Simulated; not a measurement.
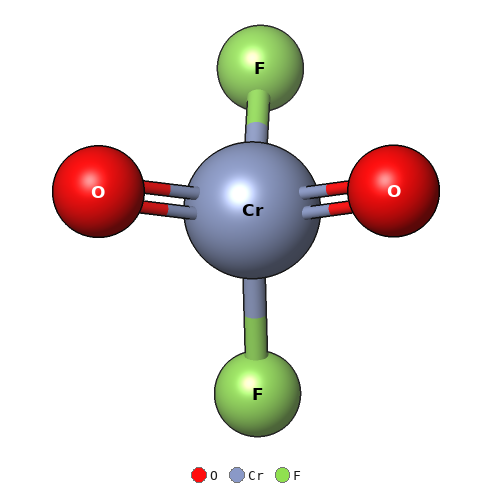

Starting geometry of the run.

Input:

```yaml
crystal:
  periodic: [false, false, false]
  atoms:
    - {symbol: O, position_ang: [-0.552260, -0.400820, 1.386989]}
    - {symbol: Cr, position_ang: [0.022613, -0.034883, 0.012140]}
    - {symbol: O, position_ang: [1.322550, -0.824414, -0.191329]}
    - {symbol: F, position_ang: [-1.092732, -0.445199, -1.202603]}
    - {symbol: F, position_ang: [0.349630, 1.631716, -0.046697]}
basis:
  gaussian: {orbitals: "6-31G*"}
hamiltonian: {xc: {name: revPBE}, dispersion: d3bjatm}
md: {timestep: 1 fs, n_steps: 20, ensemble: nvt_nose_hoover, temperature: 1500, initial_velocities: maxwell_boltzmann, seed: 906}
```

It was started with:

```sh
dft run in.yaml --threads 4 --pin off --events-out ev --progress --plain --max-ram 10444MiB
```

Result (its end):

```
mean field -37944.99439421 eV, -1394.4528239461 hartree, gradient 5.3e-5 eV, S^2 0.000000; 0 other end points of the search recorded, 0 dependent functions left out
the calculation of the forces begins
reference -37944.99448769 eV, -1394.4528273817 hartree; 29, 29 occupied and 67, 67 virtual orbitals, 895 factors
md step    17: t =    17.00 fs  T =  1136.1 K  F+E_penalty+E_count = -37945.20569805 eV  E_kin = 0.440559 eV  conserved = -37944.76770726 eV  (30 SCF iters, 7 dispersion substeps)
these checks for a lower state are left out or cut short: starts, cluster_reference, orbital_swaps, neighbouring_geometries, increment
895 factors; their error is unknown
mean field -37945.00545954 eV, -1394.4532305897 hartree, gradient 6.1e-5 eV, S^2 0.000000; 0 other end points of the search recorded, 0 dependent functions left out
the calculation of the forces begins
reference -37945.00555293 eV, -1394.4532340217 hartree; 29, 29 occupied and 67, 67 virtual orbitals, 895 factors
md step    18: t =    18.00 fs  T =  1165.5 K  F+E_penalty+E_count = -37945.21661966 eV  E_kin = 0.451943 eV  conserved = -37944.76783976 eV  (30 SCF iters, 7 dispersion substeps)
these checks for a lower state are left out or cut short: starts, cluster_reference, orbital_swaps, neighbouring_geometries, increment
895 factors; their error is unknown
mean field -37944.99565291 eV, -1394.4528702028 hartree, gradient 6.6e-5 eV, S^2 0.000000; 0 other end points of the search recorded, 0 dependent functions left out
the calculation of the forces begins
reference -37944.99574619 eV, -1394.4528736308 hartree; 29, 29 occupied and 67, 67 virtual orbitals, 895 factors
md step    19: t =    19.00 fs  T =  1141.5 K  F+E_penalty+E_count = -37945.20669965 eV  E_kin = 0.442643 eV  conserved = -37944.76783698 eV  (30 SCF iters, 7 dispersion substeps)
these checks for a lower state are left out or cut short: starts, cluster_reference, orbital_swaps, neighbouring_geometries, increment
895 factors; their error is unknown
mean field -37944.96487426 eV, -1394.4517391079 hartree, gradient 6.8e-5 eV, S^2 0.000000; 0 other end points of the search recorded, 0 dependent functions left out
the calculation of the forces begins
reference -37944.96496742 eV, -1394.4517425317 hartree; 29, 29 occupied and 67, 67 virtual orbitals, 895 factors
895 factors; their error is unknown
mean field -37944.96487426 eV, -1394.4517391079 hartree, gradient 6.8e-5 eV, S^2 0.000000; 1 other end points of the search recorded, 0 dependent functions left out
the calculation of the forces begins
reference -37944.96496742 eV, -1394.4517425317 hartree; 29, 29 occupied and 67, 67 virtual orbitals, 895 factors
md step    20: t =    20.00 fs  T =  1063.8 K  F+E_penalty+E_count = -37945.17583327 eV  E_kin = 0.412538 eV  conserved = -37944.76768674 eV  (23 SCF iters, 7 dispersion substeps)
Total energy: -37945.17592644 eV, -1394.4594951326 hartree
Atom 0 at    -0.676240    -0.322582     1.405208 Å, force     0.761837    -0.875481     0.567545 eV/Å
Atom 1 at     0.053583    -0.078674     0.038603 Å, force    -0.302716     2.078670    -1.858656 eV/Å
Atom 2 at     1.418574    -0.830664    -0.301785 Å, force    -0.838128    -0.052318     1.100758 eV/Å
Atom 3 at    -1.107365    -0.402621    -1.187415 Å, force     0.285070    -0.165836     0.118995 eV/Å
Atom 4 at     0.303045     1.648365    -0.056634 Å, force     0.093937    -0.985035     0.071358 eV/Å
Dipole moment:    -0.016863    -0.014711    -0.010049 e Å
```

Self-consistency was reached.

Run time: the run behind this (5 atoms in its input) took 9.5 s on 4 threads of Intel Xeon 6975P-C. The host was shared, so the time is rough. The program was a development build.
